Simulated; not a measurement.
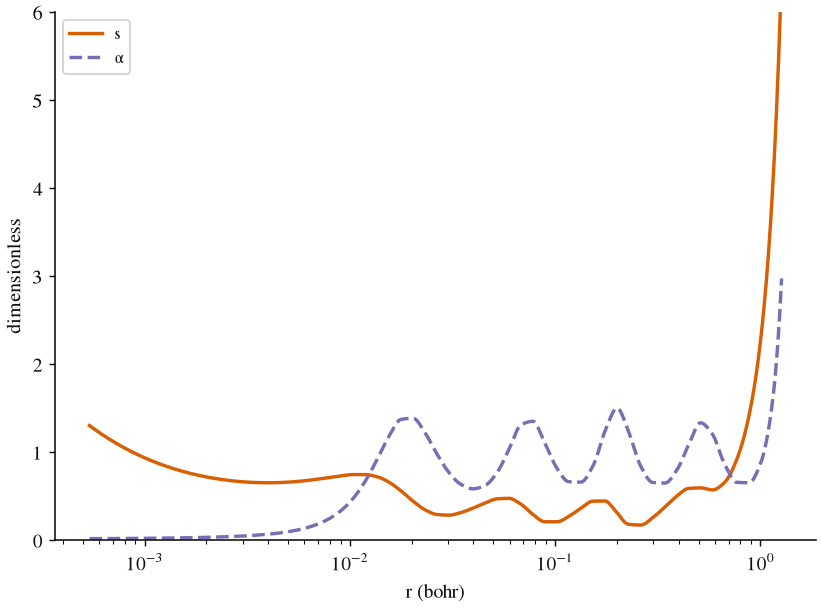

System: the neptunium ion Np²⁵⁺, configuration [Xe] 4f14. Method: scalar-relativistic Kohn-Sham, LDA (Slater exchange, VWN5 correlation), spin-unpolarised, spherical densities, finite nucleus; computed with the in-house radial solver.

```
Z 93
configuration [Xe] 4f14 6s0 5d0 6p0 5f0
relativity scalar-relativistic
functional lda,vwn5
spin unpolarised
nucleus finite rms 5.7436 fm
c 137.035999084
```

The run was one of a batch (task.json lists them), launched with:
```bash
python run_ks.py task.json out
```

The plot shows the reduced density gradient s and the kinetic indicator α = (τ − τW)/τunif, the ingredients of GGAs and meta-GGAs.

Q: Read the plot.

Answer: s starts near 1.30 at the inner end, has maxima between the shells at r = 0.012 bohr (0.75), 0.059 bohr (0.48), 0.17 bohr (0.45) and 0.51 bohr (0.59), and grows in the tail, to 6.5 at 1.3 bohr (off the top of the plot). α peaks at r = 0.020 bohr (1.4), 0.078 bohr (1.4), 0.20 bohr (1.5) and 0.51 bohr (1.3), where shells overlap, and is small where one s orbital dominates. In the tail α rises again, to 3.0 at the end, as it does where the highest occupied level has l > 0.

Timing: the run behind this took 14 s on one thread (processor not recorded).
